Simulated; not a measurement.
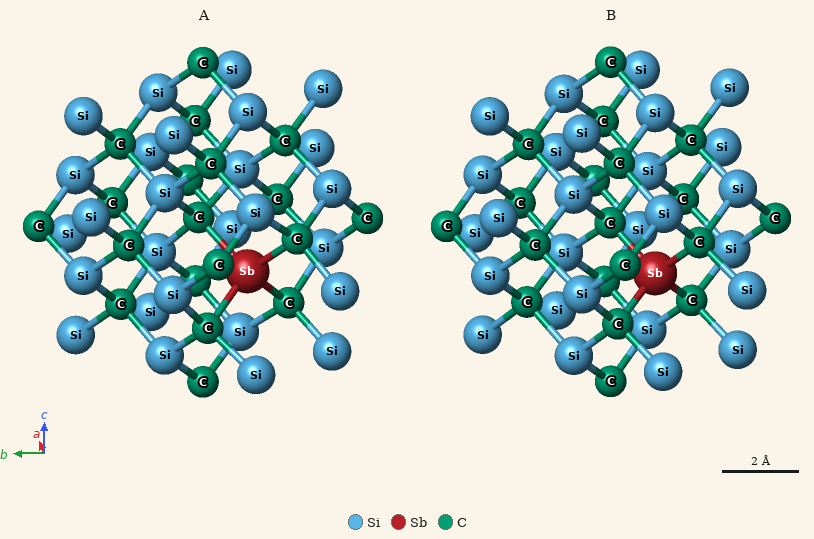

Two geometries of a defect cell of composition Si$_{31}$SbC$_{32}$ (cell charge −1), drawn at one scale. One is the start of a relaxation, the other its converged end. A ball-and-stick model of the atoms within 5.0 Å of the atom that moves most (axes of the cell of the calculation (origin shifted)), seen from a free direction.

All numbers below come from DFT, PBEsol, PAW, plane waves. (plane-wave cutoff 420 eV; k-point mesh 1 × 1 × 1; mesh shifted by (0.25, 0.25, 0.25); no spin polarisation; atoms relaxed in a fixed cell; force threshold 0.03 eV/Å; at most 80 steps)

> Which one is relaxed?

Structure A is the relaxed one. A C atom moves most: 0.21 Å roughly along [1 1 1]. Largest moves by element: C 0.21 Å, Si 0.08 Å, Sb 0.07 Å. The cell stays as it was. Among the contacts that change: C–Sb 1.855 → 2.085 Å, C–Sb 1.873 → 2.050 Å, C–Sb 1.894 → 2.063 Å, C–Sb 1.910 → 2.050 Å. Among the angles between lasting bonds that change: Si–C–Sb 111.7° → 103.8°, Si–C–Sb 110.8° → 103.5°, C–Si–C 110.1° → 103.5°. After 7 geometry steps the energy has fallen by 2.979 eV per cell of the calculation. Largest force component: 4.3 eV/Å at the start, 0.018 eV/Å at the end.

Limits of the set-up: the cell is charged, on a uniform background, and energies carry no finite-size correction.

Timing: the PBEsol relaxation behind this (64 atoms in its input) took 35 s of wall time on 7 threads of Arm Neoverse V2. The command was `dft run in.yaml --threads 7 --pin off --max-ram 13300MiB --runs-dir r --events-out ev --progress --plain`. The host was shared, so the time is rough. The program was a development build.
